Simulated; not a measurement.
# Band structure of AsP

Two layers of AsP, with a = 3.429 Å in the plane. The plot shows bands calculated with the PBE functional (a plane-wave cutoff of 420 eV and 6 × 6 × 1 k-points). Dots are the computed points. Zero is the top of the valence band.

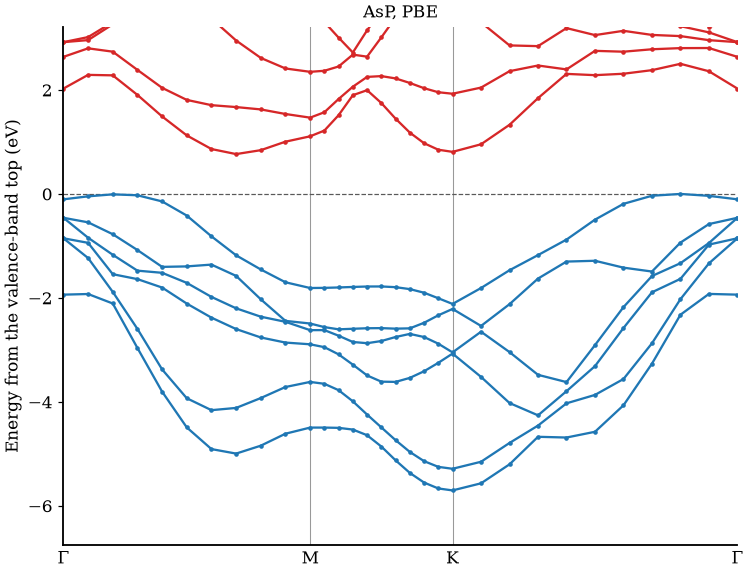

## Exercises

1. Where on the path is the highest filled state?
2. Where does the lowest empty state lie?
3. Is the gap on this path direct, and how large is it?

## Answers

1. Between Γ and K (about 20 % of the way from Γ). Another maximum, between Γ and M (about 20 % of the way from Γ), lies only 8 meV lower.
2. Between M and Γ (about 30 % of the way from M).
3. Indirect, 0.77 eV; the smallest vertical gap is 1.54 eV.

Gaps from PBE tend to fall short of measured ones, often by a third or more. Spin–orbit coupling isn't included.

The run (SCF and bands, PBE, AsP, 4 atoms, k-mesh 6×6×1, cutoff 420 eV) took 3.8 s on 4 threads of Arm Neoverse V2, shared host.
